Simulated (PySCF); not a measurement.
C3H5F3Si: excited-state calculation

The run: excited-state calculation of C3H5F3Si, SMILES FC(F)(F)[C@H]1C[SiH2]1. Method and program: TDDFT PBE0/pcseg-1, vertical, gas phase, core orbitals frozen in the response (PySCF 2.14.0).

Some settings of this run were made unusual or wrong on purpose. The geometry comes from this level: GFN2-xTB.

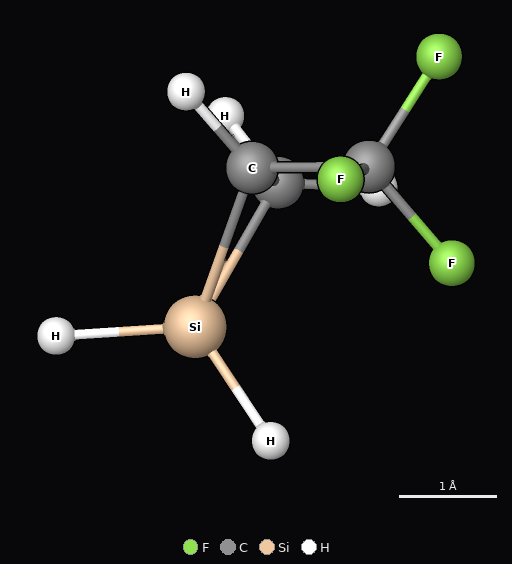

Figure 1. The structure as given in the input (ball-and-stick view, seen at a tilt).

### Input
```
{"job": {"kind": "uv", "xc": "PBE0", "basis": "pcseg-1", "nstates": 12, "ntriplets": 5, "tda": false, "scf": {"aux": "def2-universal-jfit", "max_cycle": 65}}, "charge": 0, "multiplicity": 1}
F      0.871524    -0.774329    -1.586264
C      1.309233    -0.545854    -0.332267
F      1.790421    -1.725562     0.111079
F      2.387907     0.257313    -0.466117
C      0.256680     0.007898     0.552675
C     -0.545197     1.184384    -0.034277
Si    -1.562419    -0.383538     0.178271
H      0.635027     0.130824     1.559570
H     -0.671934     2.027358     0.630152
H     -0.234564     1.504619    -1.019573
H     -1.835655    -1.208816    -0.977746
H     -2.399826    -0.474983     1.358470
```

The first line tells a small driver script what to run in PySCF; the rest is the geometry in Å.

Hardware: 1 CPU thread, shared host.

Run as:
```bash
OMP_NUM_THREADS=1 python <driver script> task.json out
```

### Output
```
final grid: 107224 points
cycle   1  E = -705.1235906218  dE =  1.006e+00  |g| = 8.078e-01  |ddm| = 3.474e+00
cycle   2  E = -705.0185021587  dE =  1.051e-01  |g| = 1.147e+00  |ddm| = 1.264e+00
cycle   3  E = -705.2473030917  dE = -2.288e-01  |g| = 5.259e-02  |ddm| = 7.375e-01
cycle   4  E = -705.2476200709  dE = -3.170e-04  |g| = 3.383e-02  |ddm| = 7.708e-02
cycle   5  E = -705.2478863365  dE = -2.663e-04  |g| = 6.648e-03  |ddm| = 3.810e-02
cycle   6  E = -705.2478970547  dE = -1.072e-05  |g| = 1.550e-03  |ddm| = 8.070e-03
cycle   7  E = -705.2478976203  dE = -5.657e-07  |g| = 4.603e-04  |ddm| = 1.719e-03
cycle   8  E = -705.2478976688  dE = -4.843e-08  |g| = 1.061e-04  |ddm| = 5.313e-04
cycle   9  E = -705.2478976709  dE = -2.172e-09  |g| = 4.000e-05  |ddm| = 1.363e-04
cycle  10  E = -705.2478976712  dE = -2.838e-10  |g| = 9.971e-06  |ddm| = 3.740e-05
converged SCF energy = -705.2478976712

Static polarisability (au): isotropic 55.225, principal 47.493 51.422 66.759

Singlet excitations
state   eV       nm        f      main configurations
  1   6.6767    185.7   0.23265   H->L 0.94
  2   7.0467    175.9   0.01418   H->L+1 0.95
  3   7.5209    164.9   0.00514   H-1->L 0.61, H->L+2 0.31
  4   7.6455    162.2   0.01232   H->L+2 0.44, H-1->L 0.33, H->L+3 0.19
  5   7.9140    156.7   0.00114   H->L+3 0.74, H->L+2 0.23
  6   8.6326    143.6   0.00772   H->L+4 0.69, H-1->L+1 0.16, H-2->L 0.10
  7   8.6714    143.0   0.02523   H-1->L+1 0.74, H-2->L 0.10, H->L+4 0.09
  8   8.7475    141.7   0.00173   H-2->L 0.76, H->L+4 0.18
  9   8.9882    137.9   0.00984   H-1->L+2 0.57, H-1->L+3 0.26
 10   9.1175    136.0   0.01102   H-3->L 0.82, H->L+5 0.08
 11   9.1786    135.1   0.01729   H->L+5 0.72, H-1->L+3 0.18
 12   9.5231    130.2   0.20264   H-1->L+3 0.36, H->L+6 0.23, H-1->L+2 0.20

Triplet excitations (Tamm-Dancoff, eV): 5.0552 6.6072 6.8496 7.1008 7.3454
```

### Outcome

```json
{"quantity": "outcome", "value": "converged"}
{"quantity": "total energy", "value": "−705.247898 hartree"}
{"quantity": "HOMO", "value": "−7.72 eV"}
{"quantity": "LUMO", "value": "−0.30 eV"}
{"quantity": "dipole moment", "value": "3.03 D"}
{"quantity": "mean polarisability", "value": "55.22 a.u."}
{"quantity": "lowest singlet excitation", "value": "6.68 eV"}
{"quantity": "wall time", "value": "13 s"}
{"quantity": "peak memory", "value": "0.56 GiB"}
```

Some settings of this run were drawn to be unusual or wrong. It converged; results that depend on the unusual settings are not reference values.

Hardware: one thread of Arm Neoverse V2. The machine was shared with other jobs.
